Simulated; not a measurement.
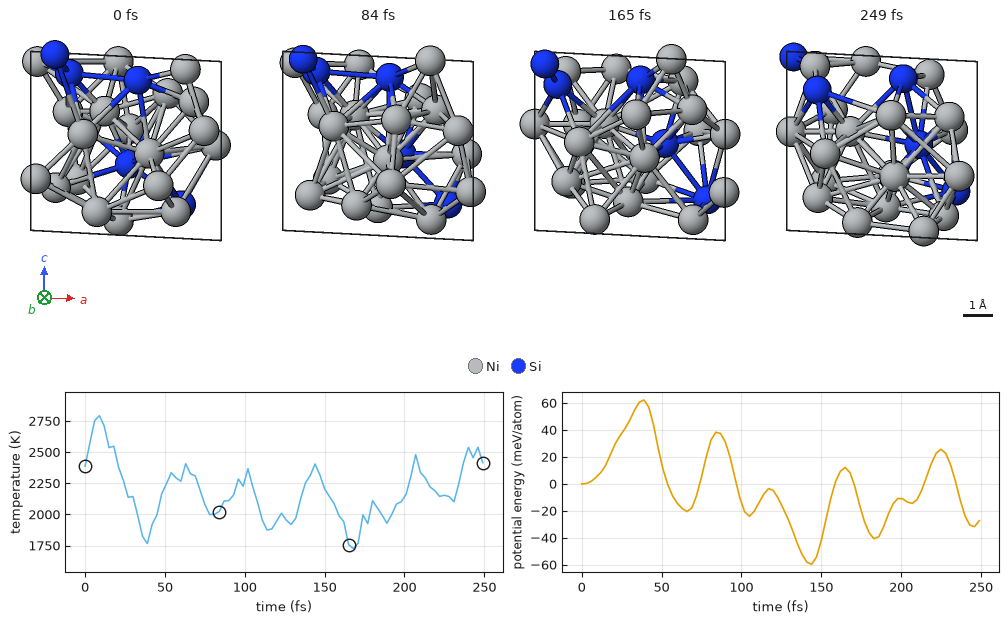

A Born-Oppenheimer molecular dynamics run of an amorphous cell of composition Si5Ni19 (24 atoms in the cell), 249 fs long. Frames and the history of the run. A ball-and-stick model of the simulation cell, seen along the b axis. Atoms that leave the cell re-enter on the other side. Bonds to atoms that aren't drawn are left out.

The calculation used DFT PBE, scalar-relativistic, plane waves, PAW. Run with plane-wave cutoff 420 eV; k-point mesh 1 × 1 × 1; Fermi-Dirac smearing 0.215 eV; volume 0.96 times that of the relaxed crystal; set temperature 2490 K; time step 3 fs.

Input
```yaml
crystal:
  lattice:
    - [6.740522, -0.205461, -0.177392]
    - [-0.205461, 6.549861, 0.056888]
    - [-0.177392, 0.056888, 6.323575]
  atoms:
    - { symbol: Ni, position: [0.8084560102, 0.0890166281, 0.9420796382] }
    - { symbol: Ni, position: [0.6664061152, 0.0375894403, 0.2831717162] }
    - { symbol: Ni, position: [0.6178580054, 0.3835464033, 0.4618959887] }
    - { symbol: Ni, position: [0.1257934732, 0.4880550878, 0.2422321872] }
    - { symbol: Ni, position: [0.0304940866, 0.6965053695, 0.9413190068] }
    - { symbol: Ni, position: [0.0222983337, 0.1160998646, 0.285269523] }
    - { symbol: Ni, position: [0.1913614075, 0.8354564552, 0.6706756462] }
    - { symbol: Ni, position: [0.5147235033, 0.9810968614, 0.5935371448] }
    - { symbol: Ni, position: [0.2413481474, 0.8732537237, 0.2940517533] }
    - { symbol: Ni, position: [0.4555031557, 0.958454232, 0.9659146245] }
    - { symbol: Ni, position: [0.4565213695, 0.5762500427, 0.0761344697] }
    - { symbol: Ni, position: [0.3839518783, 0.5603350143, 0.6845040345] }
    - { symbol: Ni, position: [0.8523205649, 0.356050204, 0.7623405602] }
    - { symbol: Ni, position: [0.9671062154, 0.6324387771, 0.526813969] }
    - { symbol: Ni, position: [0.3432098098, 0.2490548641, 0.1198896122] }
    - { symbol: Ni, position: [0.715704793, 0.6413178338, 0.8021405292] }
    - { symbol: Ni, position: [0.9060321145, 0.080365706, 0.6044850291] }
    - { symbol: Ni, position: [0.269266219, 0.2088790818, 0.5494712296] }
    - { symbol: Ni, position: [0.757768615, 0.3574446574, 0.1439594065] }
    - { symbol: Si, position: [0.5587880074, 0.3128616469, 0.8671649193] }
    - { symbol: Si, position: [0.5127928389, 0.6870553254, 0.3950018775] }
    - { symbol: Si, position: [0.7883318675, 0.7536526561, 0.1845424296] }
    - { symbol: Si, position: [0.1223414048, 0.0120433739, 0.9858308219] }
    - { symbol: Si, position: [0.1983645959, 0.4023577684, 0.8837775472] }
  symmetry: { detect: false }
basis:
  ecutwfc: 420
  xc_grid: 1
kpoints:
  mp_grid: { grid: [1, 1, 1], shift: [0.25, 0.25, 0.25] }
hamiltonian:
  xc: pbe
scf:
  occupations: { method: fermi_dirac, width: 0.2146 }
  lower_state_search: "off"
  convergence: { dr2_threshold: 1.0e-05 }
output:
  forces: true
  stress: true
md:
  timestep: 3.0
  n_steps: 83
  ensemble: nvt_langevin
  friction: 0.005
  temperature: 2490.0
  initial_velocities: maxwell_boltzmann
  seed: 78580
```

Launched with:
```bash
dft run input.yaml --threads 2 --pin off --max-ram 5120MiB --backend cpu --events-out ev --progress --plain --runs-dir out
```

> Describe the run.

Root-mean-square distances from the starting positions over the second half, with the common drift of all atoms taken out: Si 0.90 Å, Ni 0.67 Å. That is a large part of the typical shortest distance between atoms in the first frame, about 2.2 Å and still growing: the atoms leave their places as in a liquid. Bond changes: 2 Si–Si bonds form between 105 fs and 204 fs; one Si–Si bond breaks at about 240 fs. The mean temperature in the second half is 2148 K (standard deviation 204 K). The potential energy in the second half lies on average 16.8 meV per atom below the first frame. The mean pressure there is 12.9 GPa.

Limits of the set-up: the periodic images lie only 6.3 Å apart, so the values are limited by the cell's size.

Cost: 8.3 min on 2 threads of Intel(R) Xeon(R) Processor @ 2.70GHz, on a shared host, peak memory 0.69 GiB.
